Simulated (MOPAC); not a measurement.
**CrCl2 (SMILES [Cl][Cr][Cl]): a chain of runs**

We compute a geometry optimisation (quintet CrCl2, PM6), then vibrational wavenumbers (quintet CrCl2, PM6), then energy and one-electron properties (quintet CrCl2, PM6), then a single-point energy (triplet CrCl2, PM6), then a geometry optimisation (triplet CrCl2, PM6) of Cl2Cr. 

The calculation is run with MOPAC 23.2.5.

4 further runs of the same task are left out: 2 that didn't finish, 2 set aside as unsound or not needed.

## 1. The system as given

The species is CrCl2 (3 atoms), meant as a quintet with charge 0. As SMILES, `[Cl][Cr][Cl]`. All atoms were displaced at random from a relaxed shape. The run starts from this shape.

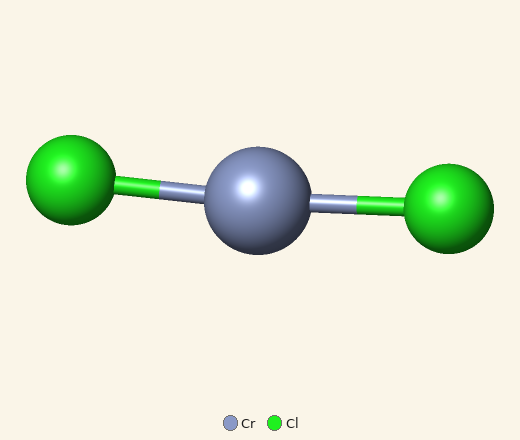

Viewed from a chosen angle; chromium light blue, chlorine green.

## 2. A geometry optimisation at PM6 (run 1)

run.mop

```
PM6 UHF CYCLES=300 QUINTET EF GNORM=0.1 AUX(PRECISION=6) T=10M THREADS=1


Cr     0.030477     0.030167     0.005674
Cl    -0.075018    -0.026901     2.027234
Cl     0.009169    -0.023326    -2.060987
```

Run with:

```sh
$ mopac run.mop
```

run.out:

```text
MOPAC v23.2.5
PM6 CALCULATION RESULTS
[...]
 *  GNORM      - EXIT WHEN GRADIENT NORM DROPS BELOW 0.100
[...]
           Empirical Formula: Cr Cl2  =     3 atoms
      MOLECULAR POINT GROUP   :   D2h
[...]
 CYCLE:     1 TIME:   0.070 TIME LEFT: 10.00M  GRAD.:    40.840 HEAT:  10.79141
[...]
 CYCLE:    19 TIME:   0.000 TIME LEFT: 10.00M  GRAD.:     0.070 HEAT: -2.363274
[...]
     SCF FIELD WAS ACHIEVED
[...]
          FINAL HEAT OF FORMATION =         -2.36332 KCAL/MOL =      -9.88812 KJ/MOL
          COSMO AREA              =        108.62 SQUARE ANGSTROMS
          COSMO VOLUME            =         97.19 CUBIC ANGSTROMS
          GRADIENT NORM           =          0.07026          =       0.04057 PER ATOM
          IONIZATION POTENTIAL    =          8.399804 EV
          ALPHA SOMO LUMO (EV)    =         -8.400 -0.321
          BETA  SOMO LUMO (EV)    =        -10.496  0.803
          NO. OF ALPHA ELECTRONS  =         12
          NO. OF BETA  ELECTRONS  =          8
          MOLECULAR WEIGHT        =        122.9020         POINT GROUP:  C2v
[...]
                             CARTESIAN COORDINATES
   1   Cr        0.564942992     0.492949283     0.005588780
   2   Cl       -0.390227502    -0.307979351     1.546905942
   3   Cl       -0.322881170    -0.302695485    -1.580555737
           Empirical Formula: Cr Cl2  =     3 atoms
      MOLECULAR POINT GROUP   :   C2v
[...]
              NET ATOMIC CHARGES AND DIPOLE CONTRIBUTIONS
  ATOM NO.   TYPE          CHARGE      No. of ELECS.   s-Pop       p-Pop       d-Pop
    1         Cr           0.477680        5.5223     0.34406     0.11047     5.06778
    2         Cl          -0.237955        7.2380     1.99383     5.24264     0.00148
    3         Cl          -0.239726        7.2397     1.99386     5.24439     0.00148
 DIPOLE           X         Y         Z       TOTAL
 POINT-CHG.     2.114     1.832     0.065     2.798
 HYBRID         0.109     0.094     0.001     0.144
 SUM            2.223     1.926     0.066     2.942
[...]
                    (S**2)  =    6.019405
[...]
 * JOB ENDED NORMALLY *
[...]
```

Wall time 0.16 s (1 thread of Intel Xeon 6975P-C (Granite Rapids), shared host).

Step by step:

| step | energy from the first frame kept (eV) | largest force (eV/Å) |
| --- | --- | --- |
| 0 | 0.0000 | 1.2876 |
| 1 | -0.1440 | 0.4600 |
| 2 | -0.1546 | 0.1384 |
| 3 | -0.1558 | 0.1125 |
| 4 | -0.1566 | 0.1179 |
| 5 | -0.1588 | 0.1581 |
| 6 | -0.1647 | 0.1901 |
| 7 | -0.1849 | 0.3139 |
| 8 | -0.1973 | 0.4657 |
| 9 | -0.2191 | 0.3361 |
| 10 | -0.2591 | 0.3942 |
| 11 | -0.2985 | 0.4378 |
| 12 | -0.3612 | 0.4113 |
| 13 | -0.5135 | 0.3570 |
| 14 | -0.5643 | 0.1879 |
| 15 | -0.5669 | 0.1997 |
| 16 | -0.5704 | 0.0212 |
| 17 | -0.5704 | 0.0213 |
| 18 | -0.5704 | 0.0023 |

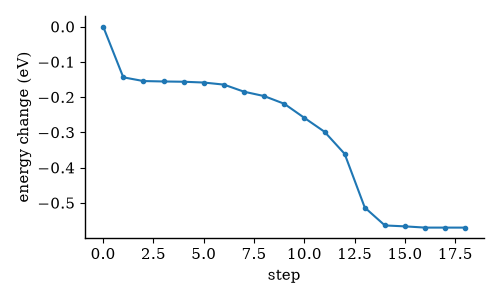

Energy along the run.

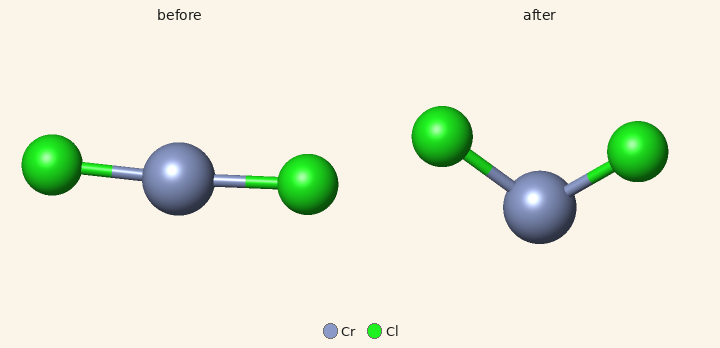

Before and after, at one scale.

After the run. Bond lengths: Cr1–Cl2 1.982 Å, Cr1–Cl3 1.984 Å. Angles: Cl2–Cr1–Cl3 104.1°.

## 3. Vibrational wavenumbers at PM6 (run 2)

input.mop

```
PM6 FORCE ISOTOPE QUINTET THERMO(200,400,100) UHF AUX(PRECISION=9) THREADS=1
Cl2Cr

Cr     0.564943 +1     0.492949 +1     0.005589 +1
Cl    -0.390228 +1    -0.307979 +1     1.546906 +1
Cl    -0.322881 +1    -0.302695 +1    -1.580556 +1
```

Run with:

```sh
$ mopac input.mop
```

input.out:

```text
MOPAC v23.2.5
PM6 CALCULATION RESULTS
[...]
           Empirical Formula: Cr Cl2  =     3 atoms
      MOLECULAR POINT GROUP   :   C2v
[...]
 DIPOLE           X         Y         Z       TOTAL
 POINT-CHG.    -1.709    -2.215     0.000     2.798
 HYBRID        -0.090    -0.113     0.000     0.144
 SUM           -1.799    -2.328     0.000     2.942
          GRADIENT NORM =   0.28002
[...]
          ZERO POINT ENERGY       1.114 KCAL/MOL
[...]
 FREQUENCY           108.43         Cr1 -- Cl2         +50.0% ( 86.4%)      0.3%
[...]
 FREQUENCY           297.10         Cr1 -- Cl2         +50.0% ( 82.2%)     86.5%
[...]
 FREQUENCY           373.72         Cr1 -- Cl2         +50.0% ( 71.2%)     80.5%
[...]
   TEMP. (K)   PARTITION FUNCTION   H.O.F.    ENTHALPY  HEAT CAPACITY ENTROPY
                                   KCAL/MOL   CAL/MOLE    CAL/K/MOL  CAL/K/MOL
 298.00  VIB.     0.3856D+01                   926.8301     5.1469     5.7920
         ROT.     0.4958D+05                   888.2803     2.9808    24.4650
         INT.     0.1912D+06                  1815.1104     8.1278    30.2570
         TRA.     0.1317D+28                  1480.4672     4.9680    40.3305
         TOT.                       -2.363    3295.5776    13.0958    70.5875
 200.00  VIB.     0.2246D+01                   453.9437     4.3901     3.8777
         ROT.     0.2726D+05                   596.1613     2.9808    23.2763
[...]
           FORCE CONSTANT IN CARTESIAN COORDINATES (Millidynes/A)
    ATOM   CHEMICAL       X               Y               Z
   NUMBER   SYMBOL  FORCE CONSTANT  FORCE CONSTANT  FORCE CONSTANT
      1      Cr        1.353262        1.425354        0.008936
      2      Cl        1.478114        0.078374        0.003446
      3      Cl        0.178153        1.378336        0.003446
[...]
 * JOB ENDED NORMALLY *
[...]
```

It took 0.12 s on 1 thread of Intel Xeon 6975P-C (Granite Rapids), shared host.

## 4. Energy and one-electron properties at PM6 (run 3)

job.mop

```
PM6 MULLIK SPIN UHF QUINTET 1SCF DISP PL AUX(PRECISION=6) THREADS=1
PM6 properties

Cr 0.564943 1 0.492949 1 0.005589 1
Cl -0.390228 1 -0.307979 1 1.546906 1
Cl -0.322881 1 -0.302695 1 -1.580556 1
```

Run with:

```sh
$ mopac job.mop
```

job.out:

```text
MOPAC v23.2.5
PM6 CALCULATION RESULTS
[...]
           Empirical Formula: Cr Cl2  =     3 atoms
      MOLECULAR POINT GROUP   :   C2v
[...]
     SCF FIELD WAS ACHIEVED
[...]
                              SUM =         -2.36337 KCAL/MOL = FINAL HEAT OF FORMATION
          TOTAL ENERGY            =       -698.27989 EV
          ELECTRONIC ENERGY       =      -1402.86654 EV
          CORE-CORE REPULSION     =        704.58664 EV
          COSMO AREA              =        108.62 SQUARE ANGSTROMS
          COSMO VOLUME            =         97.19 CUBIC ANGSTROMS
          IONIZATION POTENTIAL    =          8.399788 EV
          ALPHA SOMO LUMO (EV)    =         -8.400 -0.320
          BETA  SOMO LUMO (EV)    =        -10.496  0.803
          NO. OF ALPHA ELECTRONS  =         12
          NO. OF BETA  ELECTRONS  =          8
          MOLECULAR WEIGHT        =        122.9020         POINT GROUP:  C2v
[...]
                             CARTESIAN COORDINATES
   1   Cr        0.564943000     0.492949000     0.005589000
   2   Cl       -0.390228000    -0.307979000     1.546906000
   3   Cl       -0.322881000    -0.302695000    -1.580556000
           Empirical Formula: Cr Cl2  =     3 atoms
      MOLECULAR POINT GROUP   :   C2v
[...]
              NET ATOMIC CHARGES AND DIPOLE CONTRIBUTIONS
  ATOM NO.   TYPE          CHARGE      No. of ELECS.   s-Pop       p-Pop       d-Pop
    1         Cr           0.477668        5.5223     0.34406     0.11048     5.06780
    2         Cl          -0.238007        7.2380     1.99383     5.24270     0.00148
    3         Cl          -0.239661        7.2397     1.99386     5.24432     0.00148
 DIPOLE           X         Y         Z       TOTAL
 POINT-CHG.     2.114     1.832     0.064     2.798
 HYBRID         0.109     0.094     0.001     0.144
 SUM            2.223     1.926     0.065     2.942
[...]
                    (S**2)  =    6.019389
[...]
 * JOB ENDED NORMALLY *
[...]
```

Wall time 0.04 s (1 thread of Intel Xeon 6975P-C (Granite Rapids), shared host).

Atomic charges (e):

| atom | program's own | Mulliken |
| --- | --- | --- |
| Cr1 | +0.478 | +0.804 |
| Cl2 | -0.238 | -0.401 |
| Cl3 | -0.240 | -0.403 |

## 5. The triplet: a single-point energy at PM6 (run 4)

run.mop

```
PM6 UHF DISP TRIPLET 1SCF AUX(PRECISION=6) T=10M THREADS=1
job Cl2Cr

Cr     0.564943 +1     0.492949 +1     0.005589 +1
Cl    -0.390228 +1    -0.307979 +1     1.546906 +1
Cl    -0.322881 +1    -0.302695 +1    -1.580556 +1
```

Run with:

```sh
$ mopac run.mop
```

run.out:

```text
MOPAC v23.2.5
PM6 CALCULATION RESULTS
[...]
           Empirical Formula: Cr Cl2  =     3 atoms
      MOLECULAR POINT GROUP   :   C2v
[...]
     SCF FIELD WAS ACHIEVED
[...]
                              SUM =         14.11047 KCAL/MOL = FINAL HEAT OF FORMATION
          TOTAL ENERGY            =       -697.56552 EV
          ELECTRONIC ENERGY       =      -1402.15216 EV
          CORE-CORE REPULSION     =        704.58664 EV
          COSMO AREA              =        108.62 SQUARE ANGSTROMS
          COSMO VOLUME            =         97.19 CUBIC ANGSTROMS
          IONIZATION POTENTIAL    =          8.016379 EV
          ALPHA SOMO LUMO (EV)    =         -8.546 -0.057
          BETA  SOMO LUMO (EV)    =         -8.016  0.680
          NO. OF ALPHA ELECTRONS  =         11
          NO. OF BETA  ELECTRONS  =          9
          MOLECULAR WEIGHT        =        122.9020         POINT GROUP:  C2v
[...]
                             CARTESIAN COORDINATES
   1   Cr        0.564943000     0.492949000     0.005589000
   2   Cl       -0.390228000    -0.307979000     1.546906000
   3   Cl       -0.322881000    -0.302695000    -1.580556000
           Empirical Formula: Cr Cl2  =     3 atoms
      MOLECULAR POINT GROUP   :   C2v
[...]
              NET ATOMIC CHARGES AND DIPOLE CONTRIBUTIONS
  ATOM NO.   TYPE          CHARGE      No. of ELECS.   s-Pop       p-Pop       d-Pop
    1         Cr           0.428814        5.5712     0.34909     0.11206     5.11004
    2         Cl          -0.213504        7.2135     1.99377     5.21823     0.00150
    3         Cl          -0.215311        7.2153     1.99380     5.22001     0.00150
 DIPOLE           X         Y         Z       TOTAL
 POINT-CHG.     1.898     1.644     0.060     2.512
 HYBRID         0.065     0.056    -0.000     0.086
 SUM            1.962     1.700     0.060     2.597
[...]
                    (S**2)  =    2.880326
[...]
 * JOB ENDED NORMALLY *
[...]
```

Run time: 0.04 s. Hardware: 1 thread of Intel Xeon 6975P-C (Granite Rapids), shared host.

## 6. The triplet: a structure relaxation at PM6 (run 5)

job.mop

```
TRIPLET EF UHF CYCLES=200 GNORM=0.1 PM6 AUX(PRECISION=6) THREADS=1
job Cl2Cr

Cr     0.564943 1     0.492949 1     0.005589 1
Cl    -0.390228 1    -0.307979 1     1.546906 1
Cl    -0.322881 1    -0.302695 1    -1.580556 1
```

Run with:

```sh
$ mopac job.mop
```

job.out:

```text
MOPAC v23.2.5
PM6 CALCULATION RESULTS
[...]
 *  GNORM      - EXIT WHEN GRADIENT NORM DROPS BELOW 0.100
[...]
           Empirical Formula: Cr Cl2  =     3 atoms
      MOLECULAR POINT GROUP   :   C2v
[...]
 CYCLE:     1 TIME:   0.008 TIME LEFT:  2.00D  GRAD.:    21.230 HEAT:  14.11047
[...]
 CYCLE:     8 TIME:   0.004 TIME LEFT:  2.00D  GRAD.:     0.087 HEAT:  12.06718
[...]
     SCF FIELD WAS ACHIEVED
[...]
          FINAL HEAT OF FORMATION =         12.06718 KCAL/MOL =      50.48909 KJ/MOL
          COSMO AREA              =        108.86 SQUARE ANGSTROMS
          COSMO VOLUME            =         96.25 CUBIC ANGSTROMS
          GRADIENT NORM           =          0.08741          =       0.05047 PER ATOM
          IONIZATION POTENTIAL    =          8.334742 EV
          ALPHA SOMO LUMO (EV)    =         -8.335 -0.209
          BETA  SOMO LUMO (EV)    =         -8.528  0.428
          NO. OF ALPHA ELECTRONS  =         11
          NO. OF BETA  ELECTRONS  =          9
          MOLECULAR WEIGHT        =        122.9020         POINT GROUP:  C2v
[...]
                             CARTESIAN COORDINATES
   1   Cr        0.408315603     0.357254504     0.001223720
   2   Cl       -0.300106099    -0.226563215     1.746303883
   3   Cl       -0.223320866    -0.219779328    -1.774667355
           Empirical Formula: Cr Cl2  =     3 atoms
      MOLECULAR POINT GROUP   :   C2v
[...]
              NET ATOMIC CHARGES AND DIPOLE CONTRIBUTIONS
  ATOM NO.   TYPE          CHARGE      No. of ELECS.   s-Pop       p-Pop       d-Pop
    1         Cr           0.500506        5.4995     0.32186     0.11544     5.06220
    2         Cl          -0.250538        7.2505     1.99445     5.25488     0.00121
    3         Cl          -0.249968        7.2500     1.99445     5.25431     0.00121
 DIPOLE           X         Y         Z       TOTAL
 POINT-CHG.     1.611     1.395     0.032     2.131
 HYBRID        -0.020    -0.017     0.000     0.026
 SUM            1.591     1.378     0.032     2.105
[...]
                    (S**2)  =    2.715474
[...]
 * JOB ENDED NORMALLY *
[...]
```

Wall time 0.06 s (1 thread of Intel Xeon 6975P-C (Granite Rapids), shared host).

Steps, from the record of the run:

| step | energy from the first frame kept (eV) | largest force (eV/Å) |
| --- | --- | --- |
| 0 | 0.0000 | 0.7462 |
| 1 | -0.0166 | 0.3163 |
| 2 | -0.0348 | 0.2386 |
| 3 | -0.0786 | 0.1661 |
| 4 | -0.0870 | 0.0824 |
| 5 | -0.0882 | 0.0641 |
| 6 | -0.0885 | 0.0276 |
| 7 | -0.0886 | 0.0030 |

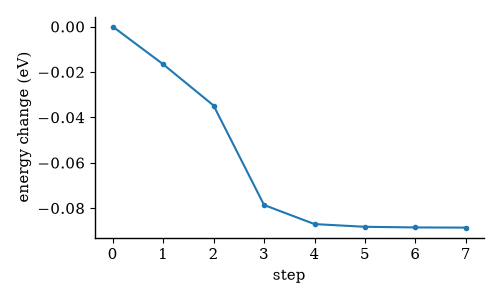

Energy along the run.

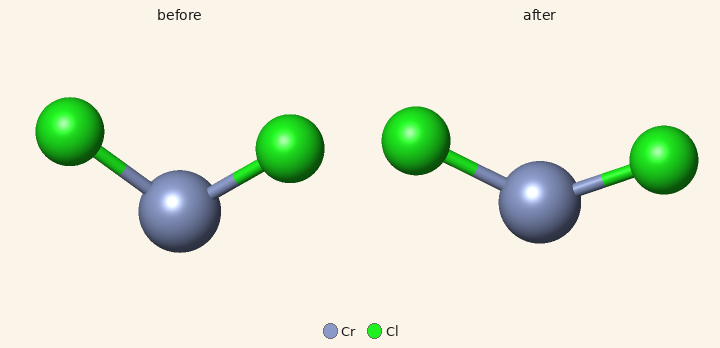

Before and after, at one scale.

After the run. Bond lengths: Cr1–Cl2 1.972 Å, Cr1–Cl3 1.971 Å. Angles: Cl2–Cr1–Cl3 126.6°.

## 7. Outcome

```
                                                              quantity          value
                                             run 1, PM6: dipole moment         2.94 D
                                run 1, PM6: HOMO energy (over α and β)       -8.40 eV
                                run 1, PM6: LUMO energy (over α and β)       -0.32 eV
                                         run 1, PM6: heat of formation  -2.4 kcal/mol
                                                      run 1, PM6: ⟨S²⟩          6.019
                                run 2, PM6: lowest harmonic wavenumber       108 cm⁻¹
                               run 2, PM6: highest harmonic wavenumber       374 cm⁻¹
                                         run 2, PM6: zero-point energy     4.7 kJ/mol
                                              run 3, PM6: total energy   -25.66131 Eh
                                          triplet, run 4: total energy   -25.63506 Eh
                                         triplet, run 4: dipole moment         2.60 D
                            triplet, run 4: HOMO energy (over α and β)       -8.02 eV
                            triplet, run 4: LUMO energy (over α and β)       -0.06 eV
                                     triplet, run 4: heat of formation  14.1 kcal/mol
                                                  triplet, run 4: ⟨S²⟩          2.880
                                         triplet, run 5: dipole moment         2.11 D
                            triplet, run 5: HOMO energy (over α and β)       -8.34 eV
                            triplet, run 5: LUMO energy (over α and β)       -0.21 eV
                                     triplet, run 5: heat of formation  12.1 kcal/mol
                                                  triplet, run 5: ⟨S²⟩          2.715
                      vertical energy of the triplet above the quintet       0.714 eV
adiabatic energy of the triplet above the quintet (no zero-point term)       0.626 eV
```

In words: At this shape the triplet lies 0.71 eV (68.9 kJ/mol) above the quintet. The adiabatic energy of the triplet above the quintet (no zero-point term) is 0.63 eV (14.4 kcal/mol). The optimisation (run 1, PM6) took 18 steps and changed the energy by -0.570 eV. All 3 modes (run 2, PM6) are real, so the shape is a minimum at this level. ⟨S²⟩ (triplet, run 4) is 2.88 where a pure triplet has 2.00: the reference is spin-contaminated. ⟨S²⟩ (triplet, run 5) is 2.72 where a pure triplet has 2.00: the reference is spin-contaminated.
